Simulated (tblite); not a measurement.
Energy and gradient calculation of CH₄AlNO₂

CH₄AlNO₂, computed with GFN1-xTB, R-SCC (tblite 0.8.0).

A bond length was changed on purpose from its optimised value.

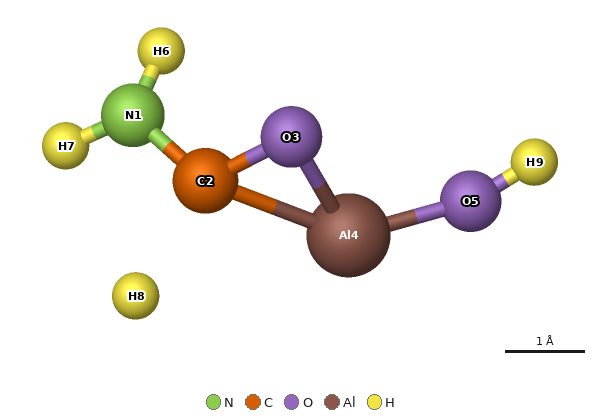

Fig. 1: The structure (ball-and-stick view, seen at a tilt; atoms are numbered from 1 in the order of the input). Sticks mark near contacts.

## The input (xtb_job.py)
```python
import json
import numpy as np
from tblite.interface import Calculator
from tblite.interface import symbols_to_numbers

symbols = list(map(str, np.loadtxt("input.xyz", skiprows=2, usecols=0, dtype=str, ndmin=1)))
numbers = np.array(symbols_to_numbers(symbols))
positions = np.loadtxt("input.xyz", skiprows=2, usecols=(1, 2, 3), ndmin=2) / 0.5291772

tb = Calculator("GFN1-xTB", numbers, positions, charge=0, uhf=0)
tb.set("verbosity", 0)
tb.set("accuracy", 0.1)
wfn = tb.singlepoint()

print(f"total energy: {wfn.get('energy') * 27.211386:.8f} eV")
eps = np.atleast_2d(wfn.get("orbital-energies")) * 27.211386
occ = np.atleast_2d(wfn.get("orbital-occupations"))
filled = occ.sum(axis=0) if eps.shape[0] == 1 else occ[0]
homo = np.nonzero(filled > 0.5)[0].max()
print(f"HOMO {eps[0, homo]:.4f} eV")
if homo + 1 < eps.shape[1]:
    print(f"LUMO {eps[0, homo + 1]:.4f} eV, gap {eps[0, homo + 1] - eps[0, homo]:.4f} eV")
mu = wfn.get("dipole") * 2.541746
print(f"Dipole moment: {np.linalg.norm(mu):.4f} D, components " + " ".join(f"{c:.4f}" for c in mu))
q = wfn.get("charges")
g = wfn.get("gradient")
print("atom     charge      dE/dx        dE/dy        dE/dz   (Eh/bohr)")
for i, s in enumerate(symbols):
    print(f"{s:<2}{i + 1:<3} {q[i]:9.4f} {g[i, 0]:12.7f} {g[i, 1]:12.7f} {g[i, 2]:12.7f}")
print(f"gradient norm {np.linalg.norm(g):.6f} Eh/bohr")
out = {k: np.asarray(wfn.get(k)).tolist() for k in ("energy", "gradient", "charges", "dipole", "orbital-energies", "orbital-occupations")}
out.update(symbols=symbols, positions=(positions * 0.529177210903).tolist())
json.dump(out, open("results.json", "w"))
```

## File input.xyz
```
9

N      0.457701     1.049981     1.482648
C      0.241591     0.135921     0.485408
O      1.305541    -0.322319    -0.165572
Al     0.249181     0.338751    -1.568082
O      1.208271     0.602921    -2.887162
H      1.227271     1.685551     1.349388
H     -0.323069     1.387761     2.018058
H     -1.206570    -1.104740     0.974260
H      1.988981     0.637311    -3.427042
```

Hardware: 1 thread of AMD EPYC (Zen 3), 189 GiB of memory available, shared host.

Command:
```bash
python xtb_job.py
```

## The program's output
```
total energy: -492.90904237 eV
HOMO -10.2564 eV
LUMO -8.9305 eV, gap 1.3259 eV
Dipole moment: 4.1994 D, components -0.9667 3.4060 2.2583
atom     charge      dE/dx        dE/dy        dE/dz   (Eh/bohr)
N 1     -0.3849    0.0125860    0.0154000    0.0150569
C 2      0.4028   -0.0207863    0.0312644    0.0100776
O 3     -0.4950    0.0193399   -0.0046544   -0.0503983
Al4      0.3613    0.0534612   -0.0079030   -0.0133013
O 5     -0.6153   -0.0227152   -0.0041895    0.0221560
H 6      0.2471   -0.0007659    0.0041139    0.0003723
H 7      0.2221    0.0005748    0.0004889    0.0016814
H 8     -0.0812   -0.0378006   -0.0343073    0.0099164
H 9      0.3432   -0.0038939   -0.0002129    0.0044389
gradient norm 0.109321 Eh/bohr
```

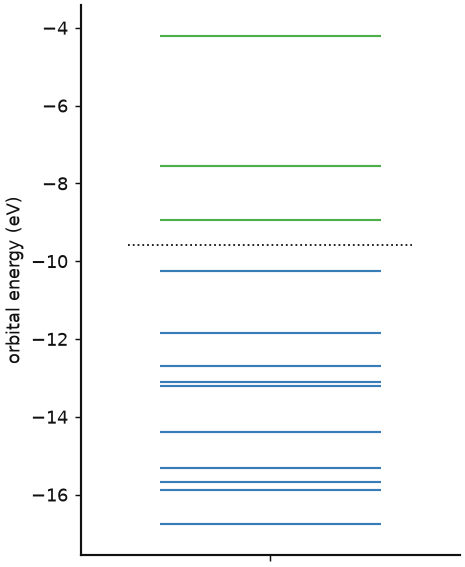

Fig. 2: Orbital energies near the frontier; the dotted line parts filled from empty levels, and levels within 0.02 eV of each other stand side by side. Highest filled −10.26 eV, lowest empty −8.93 eV, 1.33 eV apart.

## Summary

| quantity | value |
| --- | --- |
| outcome | converged |
| total energy | −18.114073 hartree |
| basis functions | 33 |
| largest force | 2.862 eV/Å |
| HOMO | −10.26 eV |
| LUMO | −8.93 eV |
| dipole moment | 4.20 D |
| wall time | 1.3 s |
| peak memory | 0.067 GiB |
